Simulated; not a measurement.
# Ligand exchange: BH(CH3)I + C3H8S → BH(CH3)(SH) + C3H7I

Species: BH(CH3)I, singlet; C3H8S (1-propanethiol) `CCCS`, singlet; BH(CH3)(SH), singlet; C3H7I (1-iodopropane) `CCCI`, singlet. The partners trade I for SH: B–I and C–SH bonds give way to B–SH and C–I.

Shapes, held fixed at every level: PBE0-D4/def2-TZVP. Flexible molecules stand in one conformer, not always the lowest. Programs: an electronic-structure code. Electronic energies: no zero-point or thermal term.

```json
{"level": "HF/def2-TZVPP", "kind": "Hartree–Fock", "ΔE (kJ/mol)": "-22.9", "less CCSD(T)/def2-TZVPP": "+7.3"}
{"level": "PBE-D4/def2-TZVPP", "kind": "GGA", "ΔE (kJ/mol)": "-31.8", "less CCSD(T)/def2-TZVPP": "-1.6"}
{"level": "r2SCAN-D4/def2-TZVPP", "kind": "meta-GGA", "ΔE (kJ/mol)": "-31.2", "less CCSD(T)/def2-TZVPP": "-1.0"}
{"level": "wB97M-V/def2-TZVPP", "kind": "range-separated hybrid", "ΔE (kJ/mol)": "-29.2", "less CCSD(T)/def2-TZVPP": "+1.0"}
{"level": "B2PLYP/def2-TZVPP", "kind": "double hybrid", "ΔE (kJ/mol)": "-31.0", "less CCSD(T)/def2-TZVPP": "-0.8"}
{"level": "MP2/def2-TZVPP", "kind": "perturbation theory", "ΔE (kJ/mol)": "-29.6", "less CCSD(T)/def2-TZVPP": "+0.6"}
{"level": "CCSD/def2-TZVPP", "kind": "coupled cluster or CI", "ΔE (kJ/mol)": "-28.8", "less CCSD(T)/def2-TZVPP": "+1.4"}
{"level": "CCSD(T)/def2-TZVPP", "kind": "coupled cluster or CI", "ΔE (kJ/mol)": "-30.2", "less CCSD(T)/def2-TZVPP": "0.0"}
```

The highest level, CCSD(T)/def2-TZVPP, gives ΔE = -30.2 kJ/mol; the levels span -31.8 to -22.9. The column of differences is taken from that level and isn't an error. No measured value is set beside it here. For atoms past krypton def2 sets carry core potentials with scalar relativity. Correlated rows may include outer-core shells of I, which these sets cover unevenly.

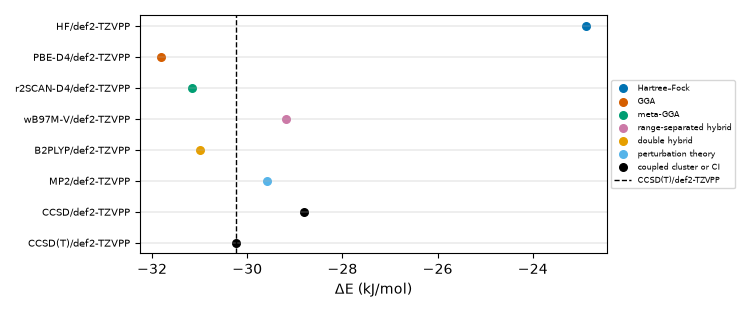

The values of the table, level by level.

Cost: 24 timed runs behind this (inputs of 7 to 12 atoms) took 1.5 s to 3 min of wall time each (median 5.5 s), on 1 to 4 threads of various Arm Neoverse and Intel Xeon processors (where recorded). Among them: PBE-D4/def2-TZVPP single point (4 runs, 7 to 12 atoms), 1.5 to 2.3 s each on 2 to 4 threads; PBE0-D4/def2-TZVP vibrational analysis (2 runs, 7 to 8 atoms), 51 to 62 s each on 2 threads. This isn't a like-for-like benchmark. Some hosts were shared with other jobs. The program was a development build.
